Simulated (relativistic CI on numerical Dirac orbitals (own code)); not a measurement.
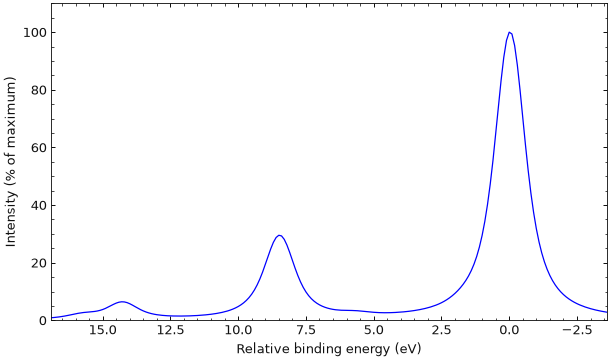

1s photoemission of nominal Cu³⁺ (d⁸) with U_dd = 7.2, U_pd = 8.9, 10Dq = −0.45 (ligand 0), V(eg) = 2.55, V(t2g) = −4.33 eV, final-state hopping scaled by 0.8. Charge-transfer multiplet model of a cubic metal–ligand cluster, up to 2 ligand holes (L), atomic integrals computed for Dirac–Coulomb–Breit ions and scaled by 0.8, 300 K, Voigt broadening (Lorentzian 1.1 eV, Gaussian 0.6 eV). Energies are counted from the highest peak in the lower part of the range.

Estimate the charge-transfer energy Δ and the make-up of the ground state.

Answer. Δ = 2.5 eV, below U_dd, on the charge-transfer side of the Zaanen–Sawatzky–Allen scheme. The ground state is 56 % d⁸, 40 % d⁹L and 4 % d¹⁰L², with 8.48 d electrons and S = 1.00. The main maxima lie at 0.0 eV (100) and 8.5 eV (30), heights in % of the largest.
